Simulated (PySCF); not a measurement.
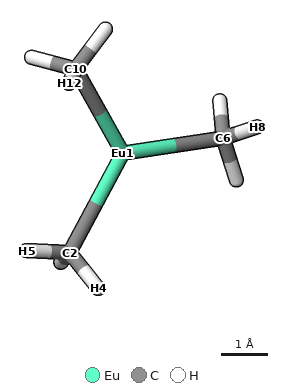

Starting structure of C$_{3}$H$_{9}$Eu. A stick model, seen at a tilt.

Theory: RKS TPSS, Eu lcecp-1-SVP with ECP52, C def2-SVP, H def2-SVP; non-relativistic Hamiltonian with scalar-relativistic core potentials; density fitting in PySCF.

Input
```
mol = gto.M(atom='''
Eu     0.00000    -0.00000     0.00000
C      2.47474    -0.00000     0.00000
H      2.83801     0.51382    -0.89000
H      2.83801     0.51382     0.89000
H      2.83804    -1.02769     0.00000
C     -1.23737     2.14319     0.00000
H     -1.86399     2.20088    -0.89000
H     -1.86399     2.20088     0.89000
H     -0.52901     2.97166     0.00000
C     -1.23737    -2.14319     0.00000
H     -0.97402    -2.71470    -0.89000
H     -0.97402    -2.71470     0.89000
H     -2.30903    -1.94397     0.00000''',
    basis={'Eu': 'lcecp-1-SVP', 'C': 'def2-SVP', 'H': 'def2-SVP'},
    ecp={'Eu': 'lcecp-1-SVP'},
    charge=0, spin=0)
mf = dft.RKS(mol, xc='TPSS')
mf.grids.atom_grid = (50, 194)  # f atoms: at least (60, 302), unpruned
mf = mf.density_fit()  # Eu AutoAux, C def2-universal-JKFIT, H def2-universal-JKFIT
mf.conv_tol = 1e-08; mf.max_cycle = 55
mf.kernel(dm0)
# quasi-Newton relaxation in Cartesian coordinates to a largest gradient under 0.00045 Eh/bohr, steps kept in the point group
```

Launched with:
```bash
OMP_NUM_THREADS=2 python run.py
```

### Where does the relaxation end?

The largest moves after the best rigid fit, 0.081 Å, are those of H5, H9 and H13. Largest moves by element: H 0.081 Å, C 0.037 Å. Eu stays in place. Near-neighbour distances that change, for instance: Eu1–C10 2.475 → 2.444 Å, C10–H11 1.090 → 1.116 Å, C10–H13 1.090 → 1.113 Å. Among the angles between lasting bonds that change: Eu1–C10–H13 109.5° → 115.8°, H11–C10–H12 109.5° → 104.4°, H11–C10–H13 109.5° → 105.8°. The energy falls by 16.3 kJ/mol in 10 geometry steps. Largest force component: 1.5 eV/Å at the start, 0.0075 eV/Å at the end.

The structure at the end:

```xyz
13

Eu    0.0000    0.0000    0.0000
C     2.4442   -0.0215    0.0000
H     2.8689    0.5142   -0.8817
H     2.8689    0.5142    0.8817
H     2.9192   -1.0279    0.0000
C    -1.2034    2.1275    0.0000
H    -1.8798    2.2274   -0.8817
H    -1.8798    2.2274    0.8817
H    -0.5694    3.0420    0.0000
C    -1.2408   -2.1060    0.0000
H    -0.9891   -2.7416   -0.8817
H    -0.9891   -2.7416    0.8817
H    -2.3498   -2.0141    0.0000
```

The end point in the same view:

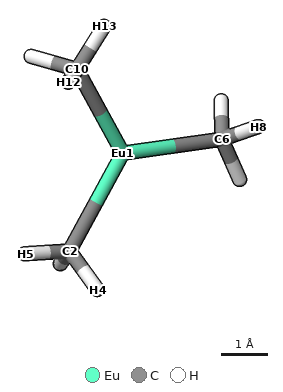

Run time: the PySCF run behind this (13 atoms in its input) took 1.9 min of wall time on 2 threads of Intel Xeon 6975P-C (Granite Rapids). The host was shared, so the time is rough.
